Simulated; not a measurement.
# Emission and its phonon sideband

A model of a colour centre with displaced harmonic modes; the modes are chosen for illustration and stand for no material. The left panel shows one vibration and how strongly an electronic transition excites it, the right one the spectrum that follows, at 4 K and 300 K. The transition without any vibration lies at 1.727 eV (dashed).

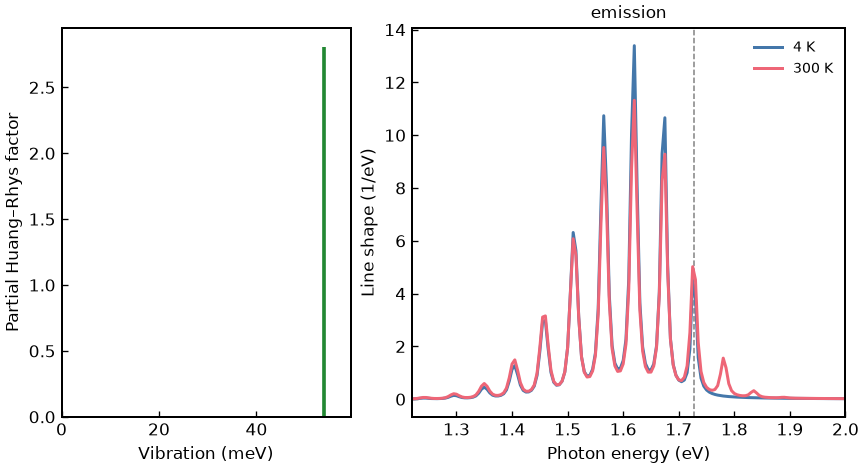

The Huang–Rhys factor is 2.81, the mean number of quanta that the transition leaves behind at low temperature, and the relaxation energy 0.15 eV. At absolute zero the zero-phonon line has a share exp(−2.81) = 0.060 of the line shape, before the factor of the photon energy that emission and absorption add; the rest makes the sideband.

Unless a measurement is named, the values are calculated.

The run (sum-sidebands (post-processing)) took 1.1 s on 1 thread of Arm Neoverse N1, shared host.
